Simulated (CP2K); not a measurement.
# AsH2 (SMILES [AsH2]): UPBE/DZVP-MOLOPT-SR-GTH (core potential)

What is the energy change on altering one bond length of AsH2 at UPBE/DZVP-MOLOPT-SR-GTH (core potential)? 

Program for the calculation: CP2K 2026.2.

2 further runs of the same task are left out: 2 set aside as unsound or not needed.

### Step 1. Starting point

The species is AsH2 (3 atoms), meant as a doublet with charge 0. As SMILES, `[AsH2]`. The shape is that of a PBE0-D4/def2-TZVP optimisation.

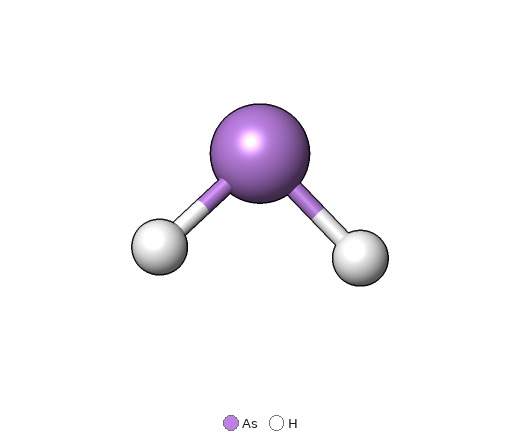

The structure, seen from a chosen angle (arsenic purple, hydrogen white).

### Step 2. The energy at UPBE/DZVP-MOLOPT-SR-GTH (core potential)

The input, job.inp:

```
&GLOBAL
   PROJECT job
   RUN_TYPE ENERGY
   PRINT_LEVEL MEDIUM
&END
&FORCE_EVAL
   METHOD Quickstep
   &DFT
      BASIS_SET_FILE_NAME BASIS_MOLOPT
      POTENTIAL_FILE_NAME GTH_POTENTIALS
      MULTIPLICITY 2
      UNRESTRICTED_KOHN_SHAM T
      &QS
         METHOD GPW
         EPS_DEFAULT 1.0E-10
      &END
      &MGRID
         CUTOFF 400
         REL_CUTOFF 50
         NGRIDS 4
      &END
      &POISSON
         PERIODIC NONE
         POISSON_SOLVER MULTIPOLE
      &END
      &SCF
         SCF_GUESS ATOMIC
         EPS_SCF 1.0E-05
         MAX_SCF 40
         &OT
            MINIMIZER DIIS
            PRECONDITIONER FULL_ALL
         &END
         &OUTER_SCF
            EPS_SCF 1.0E-05
            MAX_SCF 2
         &END
      &END
      &XC
         &XC_FUNCTIONAL PBE
         &END
      &END
      &PRINT
         &MOMENTS
            PERIODIC F
            REFERENCE COM
            MAX_MOMENT 1
         &END
         &MO_CUBES
            NLUMO 2
            NHOMO -1
            WRITE_CUBE F
         &END
         &HIRSHFELD OFF
         &END
      &END
   &END
   &SUBSYS
      &CELL
         ABC 8.3 8.9 7.7
         PERIODIC NONE
      &END
      &COORD
         SCALED T
         As   0.42447470   0.55518483   0.45234416
         H    0.57552530   0.60780281   0.54765584
         H    0.48064578   0.39219719   0.46409351
      &END
      &KIND As
         BASIS_SET DZVP-MOLOPT-SR-GTH-q5
         POTENTIAL GTH-PBE-q5
      &END
      &KIND H
         BASIS_SET DZVP-MOLOPT-SR-GTH-q1
         POTENTIAL GTH-PBE-q1
      &END
   &END
&END
```

The run is started by

```sh
$ OMP_NUM_THREADS=1 cp2k.psmp job.inp > job.out
```

What it wrote (excerpt; [...] marks lines left out):

```text
CP2K| version string:                                       CP2K version 2026.2
[...]
 GLOBAL| Method name                                                        CP2K
[...]
 GLOBAL| Run type                                                         ENERGY
[...]
 DFT| Spin unrestricted (spin-polarized) Kohn-Sham calculation               UKS
 DFT| Multiplicity                                                             2
[...]
 DFT| Charge                                                                   0
[...]
 FUNCTIONAL| PBE:
 QS| Method:                                                                 GPW
[...]
 QS| Density cutoff [a.u.]:                                                200.0
[...]
 QS| Relative density cutoff [a.u.]:                                        25.0
[...]
                             - Atoms:                                          3
[...]
                             - Spherical basis functions:                     23
[...]
 Number of electrons:                                                          4
[...]
     1 OT DIIS     0.15E+00    0.9     0.09838236        -7.2029580696 -7.20E+00
[...]
    12 OT DIIS     0.15E+00    0.9     0.00000487        -7.4154725382 -8.62E-09
  *** SCF run converged in    12 steps ***
[...]
  Overlap energy of the core charge distribution:               0.00000078104561
  Self energy of the core charge distribution:                -16.38319752225215
  Core Hamiltonian energy:                                      3.95831551143210
  Hartree energy:                                               7.22443307074379
  Exchange-correlation energy:                                 -2.21502437916053
  Total energy:                                                -7.41547253819119
[...]
                     Mulliken Population Analysis
 #  Atom  Element  Kind  Atomic population (alpha,beta) Net charge  Spin moment
       1     As       1         3.140993     2.116563    -0.257556     1.024430
       2     H        2         0.429349     0.441595     0.129056    -0.012246
       3     H        2         0.429657     0.441842     0.128500    -0.012185
 # Total charge and spin        4.000000     3.000000     0.000000     1.000000
[...]
  Dipole moment [Debye]
    X=  0.3061796E+00 Y= -0.1688852E+00 Z=  0.1476398E+00  Total=      0.3795599
[...]
 HOMO - LUMO gap [eV] :    3.276288
 ENERGY| Total FORCE_EVAL ( QS ) energy [hartree]             -7.415472538191189
[...]
```

It took 13 s on 1 thread of Arm Neoverse V2, shared host; peak memory 0.61 GiB.

### Step 3. The distorted shape, same level

The input, gas.inp:

```
&GLOBAL
   PROJECT gas
   RUN_TYPE ENERGY
   PRINT_LEVEL MEDIUM
&END

&FORCE_EVAL
   METHOD QS
   &DFT
      BASIS_SET_FILE_NAME BASIS_MOLOPT
      POTENTIAL_FILE_NAME GTH_POTENTIALS
      MULTIPLICITY 2
      LSD T
      &QS
         METHOD GPW
         EPS_DEFAULT 1.0E-10
      &END
      &MGRID
         CUTOFF 400
         REL_CUTOFF 50
         NGRIDS 4
      &END
      &POISSON
         PERIODIC NONE
         POISSON_SOLVER MULTIPOLE
      &END
      &SCF
         SCF_GUESS ATOMIC
         EPS_SCF 1.0E-05
         MAX_SCF 40
         &OT
            MINIMIZER DIIS
            PRECONDITIONER FULL_ALL
         &END
         &OUTER_SCF
            EPS_SCF 1.0E-05
            MAX_SCF 2
         &END
      &END
      &XC
         &XC_FUNCTIONAL PBE
         &END
      &END
      &PRINT
         &MOMENTS
            PERIODIC F
            REFERENCE COM
            MAX_MOMENT 1
         &END
         &MO_CUBES
            NLUMO 2
            NHOMO -1
            WRITE_CUBE F
         &END
         &HIRSHFELD OFF
         &END
      &END
   &END
   &SUBSYS
      &CELL
         ABC 9.3 9.3 8.3
         PERIODIC NONE
      &END
      &COORD
         SCALED T
         As   0.37867317   0.53266968   0.42042108
         H    0.62132683   0.62330774   0.57957892
         H    0.42880435   0.37669226   0.43132108
      &END
      &KIND As
         BASIS_SET DZVP-MOLOPT-SR-GTH-q5
         POTENTIAL GTH-PBE-q5
      &END
      &KIND H
         BASIS_SET DZVP-MOLOPT-SR-GTH-q1
         POTENTIAL GTH-PBE-q1
      &END
   &END
&END
```

The run is started by

```sh
$ OMP_NUM_THREADS=1 cp2k.psmp gas.inp > gas.out
```

What it wrote (excerpt; [...] marks lines left out):

```text
CP2K| version string:                                       CP2K version 2026.2
[...]
 GLOBAL| Method name                                                        CP2K
[...]
 GLOBAL| Run type                                                         ENERGY
[...]
 DFT| Spin unrestricted (spin-polarized) Kohn-Sham calculation               UKS
 DFT| Multiplicity                                                             2
[...]
 DFT| Charge                                                                   0
[...]
 FUNCTIONAL| PBE:
 QS| Method:                                                                 GPW
[...]
 QS| Density cutoff [a.u.]:                                                200.0
[...]
 QS| Relative density cutoff [a.u.]:                                        25.0
[...]
                             - Atoms:                                          3
[...]
                             - Spherical basis functions:                     23
[...]
 Number of electrons:                                                          4
[...]
     1 OT DIIS     0.15E+00    1.2     0.08147253        -7.1273132035 -7.13E+00
[...]
    22 OT DIIS     0.15E+00    1.3     0.00000544        -7.2971174835 -3.47E-09
  *** SCF run converged in    22 steps ***
[...]
  Overlap energy of the core charge distribution:               0.00000039048731
  Self energy of the core charge distribution:                -16.38319752225215
  Core Hamiltonian energy:                                      3.96995806070605
  Hartree energy:                                               7.29210364517817
  Exchange-correlation energy:                                 -2.17598205760486
  Total energy:                                                -7.29711748348548
[...]
                     Mulliken Population Analysis
 #  Atom  Element  Kind  Atomic population (alpha,beta) Net charge  Spin moment
       1     As       1         3.497540     1.756359    -0.253899     1.741181
       2     H        2         0.067906     0.794814     0.137279    -0.726908
       3     H        2         0.434554     0.448826     0.116620    -0.014272
 # Total charge and spin        4.000000     3.000000     0.000000     1.000000
[...]
  Dipole moment [Debye]
    X=  0.9276498E+00 Y=  0.7831848E-01 Z=  0.5136004E+00  Total=      1.0632278
[...]
 HOMO - LUMO gap [eV] :    3.011613
 ENERGY| Total FORCE_EVAL ( QS ) energy [hartree]             -7.297117483485485
[...]
```

Run time: 31 s. Hardware: 1 thread of Arm Neoverse V2, shared host; peak memory 0.79 GiB.

### Step 4. Summary of results

At UPBE/DZVP-MOLOPT-SR-GTH (core potential):

```
                                                          quantity        value
                                         first shape: total energy  -7.41547 Eh
                                        first shape: dipole moment       0.38 D
                   first shape: HOMO energy (highest over α and β)     -5.57 eV
                    first shape: LUMO energy (lowest over α and β)     -3.78 eV
                                                 first shape: ⟨S²⟩        0.753
                                     distorted shape: total energy  -7.29712 Eh
                                    distorted shape: dipole moment       1.06 D
               distorted shape: HOMO energy (highest over α and β)     -5.52 eV
                distorted shape: LUMO energy (lowest over α and β)     -3.48 eV
                                             distorted shape: ⟨S²⟩        1.343
energy change with the As1–H2 bond stretched from 1.526 to 2.747 Å     3.221 eV
```

With the As1–H2 bond stretched from 1.526 to 2.747 Å the energy rises by 3.22 eV (311 kJ/mol). The first shape isn't relaxed at this level, so the change isn't measured from a minimum. ⟨S²⟩ (distorted shape) is 1.34 where a pure doublet has 0.75: the reference is spin-contaminated.
